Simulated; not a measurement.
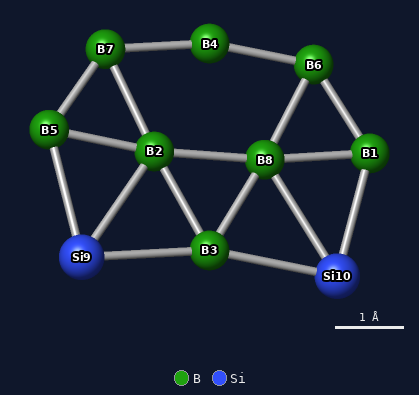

**Figure 1.** The structure (ball-and-stick view, seen at a tilt; atoms are numbered from 1 in the order of the input).

**Single-point calculation, with input and output: B8Si2**

The run: single-point calculation of B8Si2. Method and program: RKS r2SCAN0-d4/def2-TZVPPP.

The geometry comes from this level: PBE-D4/def2-SVP.

Input
```yaml
crystal:
  periodic: [false, false, false]
  atoms:
    - {symbol: B, position_ang: [1.675799, -1.791906, -0.001829]}
    - {symbol: B, position_ang: [-0.552218, 0.637888, -0.000629]}
    - {symbol: B, position_ang: [-1.168762, -0.937760, 0.044024]}
    - {symbol: B, position_ang: [1.327070, 1.064680, -0.051070]}
    - {symbol: B, position_ang: [-1.386218, 2.024278, -0.009218]}
    - {symbol: B, position_ang: [2.160485, -0.303560, -0.041943]}
    - {symbol: B, position_ang: [0.171784, 2.174528, -0.046847]}
    - {symbol: B, position_ang: [0.503277, -0.677102, 0.001415]}
    - {symbol: Si, position_ang: [-2.586587, 0.426154, 0.050282]}
    - {symbol: Si, position_ang: [-0.144640, -2.617209, 0.055805]}
basis:
  gaussian: {orbitals: def2-TZVPPP}
hamiltonian: {xc: {name: r2SCAN0}, dispersion: d4}
scf: {omitted_lower_state_checks: [starts]}
output: {forces: true}
```

Machine: 4 threads of Arm Neoverse V1, 23 GiB of memory available, shared host.

Launched with:
```bash
dft run in.yaml --threads 4 --pin off --events-out ev --progress --plain --max-ram 6963MiB
```

The program's output
```
Error: [file] can't be read: No such file or directory (os error 2)
```

What the run reported

- outcome: refused by the program

What went wrong

The input was spoiled on purpose: basis. The program refused the input: “[file] can't be read: No such file or directory (os error 2)”

Time and hardware: the run behind this (10 atoms in its input) lasted 0.05 s of wall time on 4 threads of Arm Neoverse V1. The machine was shared, so the time is rough. The program was a development build.
